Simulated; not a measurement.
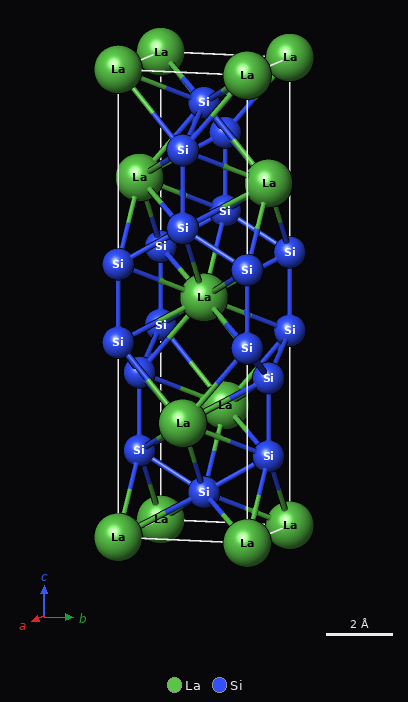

**Figure 1.** The input geometry (ball-and-stick view of the cell 2 times as large as that of the calculation, set on its symmetry axes, seen slightly off an axis).

# Single-point calculation of LaSi$_{2}$

The run: single-point calculation of LaSi$_{2}$ (6 atoms in the cell). Method and program: DFT r2SCAN, scalar-relativistic, plane waves, PAW, no spin polarisation.

**Log**
```
basis.fft_grid_basis auto: the FFT boxes are laid along the combinations [[1, 0, 1], [0, 1, 1], [0, 0, 1]] of the cell's own vectors, 4.169, 4.169 and 7.825 Å long. The dense box has 32×32×60 points. Along the cell's own vectors, as sized, it would have 60×60×60, 3.52 times as many. Of the 16 symmetry operations that the crystal satisfies within crystal.symmetry.tolerance (time reversal apart; of a slab, those that keep its plane) the dense box along the cell's own vectors carries 16, and the one as laid loses 12 of those. basis.fft_grid_basis: typed keeps the cell's own vectors: state it where this run's energies or levels are differenced outside the engine with another run's, or held beside a run that keeps those vectors.
Engine: dft, x86_64-unknown-linux-gnu
Pseudopotentials: kind: paw
Pseudopotential: La, paw, valence charge 11, recommended cutoff 500 eV (meta_gga), La.paw
Pseudopotential: Si, paw, valence charge 4, recommended cutoff 500 eV (meta_gga), Si.paw
Functional definition: r2SCAN
  parameter k0 = 0.174
  parameter k1 = 0.065
  parameter a1 = 4.9479
  exchange = r2scan_x(k0 = k0, k1 = k1, a1 = a1)
  correlation = r2scan_c
Crystal: 6 atoms, lattice volume = 125.998 Å³
Basis set: ecut = 500 eV, 3195 PW (Γ), FFT grids on a1+a3, a2+a3, a3, exchange–correlation on 128×128×240 points (64 copies of the dense FFT grid, shifted against one another)
Bands: 25, of which v1, the nominal top of the filled ones, is band 19 counted from 1 (18 counted from 0)
Symmetry: 16 space group operations
Space group: I41/amd (ITA 141), of the structure as read, at distance tolerance 5.0e-5 Å
k-points: 102 of 1000
Non-local potential: La, projectors of the file, l = 0: 3, l = 1: 2, l = 2: 2, l = 3: 3
Non-local potential: Si, projectors of the file, l = 0: 2, l = 1: 2, l = 2: 2
PAW form: soft (Blöchl's): semilocal exchange-correlation on the pseudo side does not see the compensation charge
PAW frozen core: La, regenerated for the run's functional (the file was generated under x = pbe(κ = 0.804, μ = 0.2195149727645171), c = pbe(β = 0.06672455060314922))
PAW frozen core: Si, regenerated for the run's functional (the file was generated under x = pbe(κ = 0.804, μ = 0.2195149727645171), c = pbe(β = 0.06672455060314922))
PAW one-centre angular grid: La, 974 points (default); XC on 160 Gauss nodes
PAW one-centre angular grid: Si, 302 points (default); XC on 160 Gauss nodes
Initial density: superposition of atomic densities (neutral atoms: chi_scale 0, normalization atom), corrected by the library's trained network
Initial wavefunctions: pseudopotential atomic-orbital guess
Functional: x = r2scan, c = r2scan; τ floored in thin density (d = 2e-4 eV/Å³)
SCF iter   1: F=—  HF=-15089.526262 eV  |F-HF|=—  |Δ(HF+E_count)|=         —  Δρ=6.97e-3  dr2=6.50e-2  dr2_τ=2.96e-2  ethr=1.77e-3  ⟨swp⟩=7.8  Hψ=14797  notcnv=0  defer=4
preconditioner: auto → Kerker (q_TF=auto, 2.234 Å⁻¹)  [metal: Δε(μ)=0.013 eV  Ē_g=10.704 eV  σ=0.050 eV  W_gap=0.14  n_scr=24 (ndim 8)  ℏωp=19.3 eV  f_vac=0.000  D(μ)=2.60/eV (n_scr^D=12)]
SCF iter   2: F=—  HF=-15089.691471 eV  |F-HF|=—  |Δ(HF+E_count)|=   1.65e-1  Δρ=4.03e-3  dr2=2.58e-2  dr2_τ=5.56e-4  ethr=1.71e-4  ⟨swp⟩=3.5  Hψ=6186  notcnv=0  defer=143
SCF iter   3: F=—  HF=-15089.688787 eV  |F-HF|=—  |Δ(HF+E_count)|=   2.68e-3  Δρ=6.23e-4  dr2=4.29e-4  dr2_τ=8.80e-5  ethr=6.80e-5  ⟨swp⟩=3.7  Hψ=5149  notcnv=0  defer=143
SCF iter   4: F=—  HF=-15089.689125 eV  |F-HF|=—  |Δ(HF+E_count)|=   3.38e-4  Δρ=3.07e-4  dr2=1.40e-4  dr2_τ=1.94e-6  ethr=1.13e-6  ⟨swp⟩=2.2  Hψ=4690  notcnv=0  defer=143
SCF iter   5: F=—  HF=-15089.689199 eV  |F-HF|=—  |Δ(HF+E_count)|=   7.49e-5  Δρ=7.16e-5  dr2=8.22e-6  dr2_τ=5.04e-8  ethr=3.69e-7  ⟨swp⟩=2.4  Hψ=3958  notcnv=0  defer=143
SCF iter   6: F=—  HF=-15089.689206 eV  |F-HF|=—  |Δ(HF+E_count)|=   6.79e-6  Δρ=1.53e-5  dr2=4.71e-7  dr2_τ=2.64e-9  ethr=2.16e-8  ⟨swp⟩=2.1  Hψ=4206  notcnv=0  defer=143
SCF iter   7: F=-15089.689207 eV  HF=-15089.689207 eV  |F-HF|=4.31e-9  |Δ(HF+E_count)|=   3.72e-7  Δρ=2.60e-6  dr2=1.20e-8  dr2_τ=1.25e-10  ethr=2.63e-10  ⟨swp⟩=13.4  Hψ=14497  notcnv=0
SCF 1 converged in 7 iterations: F = -15089.689207 eV  dr2 = 1.20e-8
  greatest PAW one-centre occupation: 0.965 electrons in one spin orbital (limit 2), on the La atom at site 1 (counted from 0), in its partial waves of l = 0
```

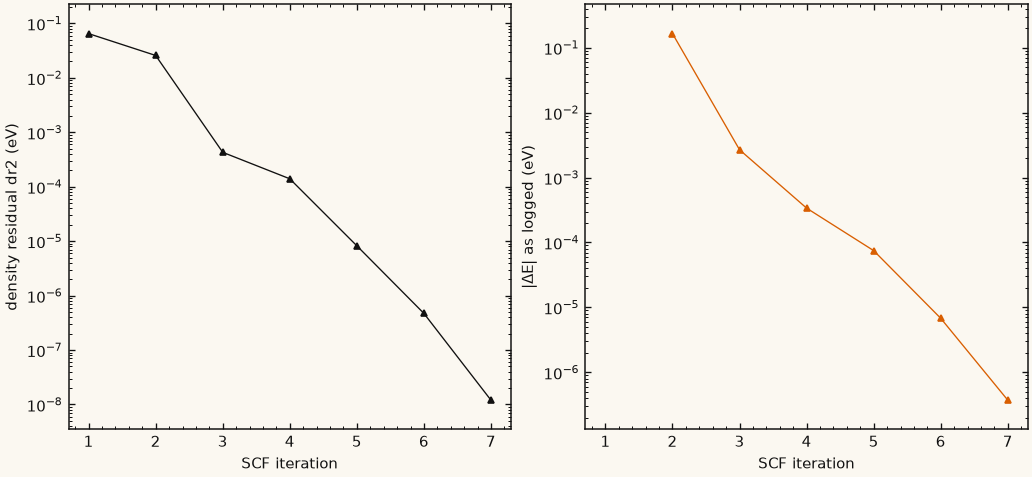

**Figure 2.** Convergence of the self-consistent field: density residual dr2 and size of the energy change against the SCF iteration. The residual falls at every step.

```
SCF converged after 7 iterations
Free energy (F): -15089.689207 eV
Harris-Foulkes:  -15089.689207 eV  (|F-HF|=4.31e-9)
Internal energy: -15089.685964 eV  (E = F + TS)
E sigma→0 (E₀):  -15089.687585 eV
Entropy (-TS):   -0.003242 eV (-0.540 meV/atom)
Fermi energy:    11.410765 eV
--- Per-component energies (eV) ---
  E_band       = -10.572536
  E_kinetic    = 552.792945
  E_local      = -638.028786  (includes V_loc(G=0)·N_el)
  E_nonlocal   = 287.425663
  E_hartree    = 212.084435
  E_xc         = -474.704956
  E_vxc        = -525.743163  (∫ρ·V_xc dr)
  E_paw        = -12953.107434  (= ΣΔE_a)
  E_vpaw       = -135.312837  (= ΣTr[D̂ρ^β])
  E_aug_tail   = 0.000018  (compensation charges beyond the density's cutoff)
  E_vtau       = 24.126800  (kinetic-family band-sum trace: ∫τ·v_τ [+ j·A + Jᵃ·Aᵃ] dr)
  E_ewald      = -2075.979142
  E_core_change = -0.168707  (= ΣΔE_core)
  E_smearing   = -0.003242  (= −TS)
  E_closure    = -0.000000  (closes the sum)
  Σ components = -15089.689207   (vs F -15089.689207, Δ=0.00e0)
--- Forces (eV/Å), atoms counted from 1 ---
  atom   1  La    -0.00000000    -0.00000000     0.00000000
  atom   2  La     0.00000000    -0.00000000     0.00000000
  atom   3  Si     0.00000000     0.00000000     0.01936050
  atom   4  Si     0.00000000     0.00000000     0.01936050
  atom   5  Si     0.00000000     0.00000000    -0.01936050
  atom   6  Si     0.00000000    -0.00000000    -0.01936050
  max |Σ_I F_I| component: 6.94e-18 eV/Å
--- Stress (GPa, compression-positive) ---
        4.061748      -0.000000      -0.000000
       -0.000000       4.061748      -0.000000
       -0.000000      -0.000000       0.300901
  P = ⅓ Tr σ = 2.8081 GPa (28.081 kbar)
--- Band table (eV; the first three rows and the last of 102) ---
  k-point 0: bands = ["-22.1754", "-22.1289", "-6.0401", "-5.4565", "-5.4565", "-5.4490", "-5.4490", "-5.3608", "-0.5656", "2.0536", "2.7470", "7.7863", "7.7863", "8.0434", "8.7227", "9.0363", "9.0363", "10.5895", "10.7573", "10.9093", "12.4131", "12.7512", "12.7512", "12.8492", "12.8492"]
  k-point 1: bands = ["-22.1693", "-22.1254", "-6.0001", "-5.5328", "-5.5074", "-5.5041", "-5.4861", "-5.3495", "-0.3193", "2.0417", "2.8929", "7.1030", "7.1319", "8.0448", "8.5944", "9.1389", "9.6950", "10.7655", "10.7866", "11.0523", "11.8529", "12.1430", "12.6315", "13.0718", "13.1835"]
  k-point 2: bands = ["-22.1532", "-22.1165", "-5.8970", "-5.6992", "-5.6163", "-5.6087", "-5.5787", "-5.3464", "0.2515", "2.0739", "2.9875", "6.2865", "6.4010", "7.5759", "8.1589", "9.2840", "10.1121", "10.6202", "11.1203", "11.2633", "11.4047", "11.6076", "13.2274", "13.4955", "13.7633"]
  k-point 101: bands = ["-22.1522", "-22.1522", "-5.7275", "-5.7275", "-5.5141", "-5.5141", "-5.3900", "-5.3900", "0.3257", "0.3257", "5.2131", "5.2131", "7.8014", "7.8014", "8.9812", "8.9812", "9.2634", "9.2634", "11.9358", "11.9358", "12.6277", "12.6277", "13.4610", "13.4610", "13.5546"]
```

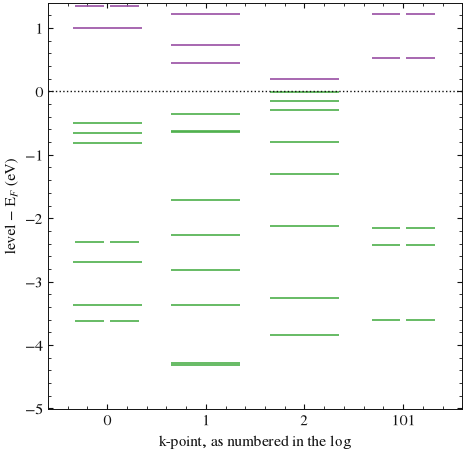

**Figure 3.** Kohn–Sham levels near the Fermi level (dotted) at the few k-points that the log prints; levels within 0.02 eV of each other stand side by side. The system is metallic on the full mesh.

This output came from the following input.

**Input**
```yaml
crystal:
  lattice:
    - [-2.0846519655, 2.0846519655, 7.2482833492]
    - [2.0846519655, -2.0846519655, 7.2482833492]
    - [2.0846519655, 2.0846519655, -7.2482833492]
  atoms:
    - { symbol: La, position: [0.0, 0.0, 0.0] }
    - { symbol: La, position: [0.75, 0.25, 0.5] }
    - { symbol: Si, position: [0.4165, 0.4165, 0.0] }
    - { symbol: Si, position: [0.1665, 0.6665, 0.5] }
    - { symbol: Si, position: [0.3335, 0.8335, 0.5] }
    - { symbol: Si, position: [0.5835, 0.5835, 0.0] }
basis:
  ecutwfc: 500
  ecutrho_ratio: 4
kpoints:
  mp_grid: { grid: [10, 10, 10] }
hamiltonian:
  xc: r2scan
scf:
  occupations: { method: gaussian, width: 0.05 }
output:
  forces: true
  stress: true
  eigenvalues: true
```

Command:
```bash
dft run input.yaml --threads 8 --pin off --max-ram 15360MiB --backend cpu --events-out ev --progress --plain --runs-dir out
```

**Key numbers**

| quantity | value |
| --- | --- |
| outcome | converged |
| space group (tolerance 0.01 Å) | I4₁/amd (141) |
| electrons treated | 38 |
| free energy | −15089.6892 eV |
| Fermi energy | 11.411 eV |
| gap on the k-point mesh | none (metallic) |
| pressure | 2.81 GPa |
| largest force (length of the vector) | 0.019 eV/Å |
| hardware | 8 threads of Intel Xeon (Sapphire Rapids), 32 GiB of memory available, shared host |
| wall time | 4.7 s (CPU time 34 s) |
| peak memory | 1.1 GiB |
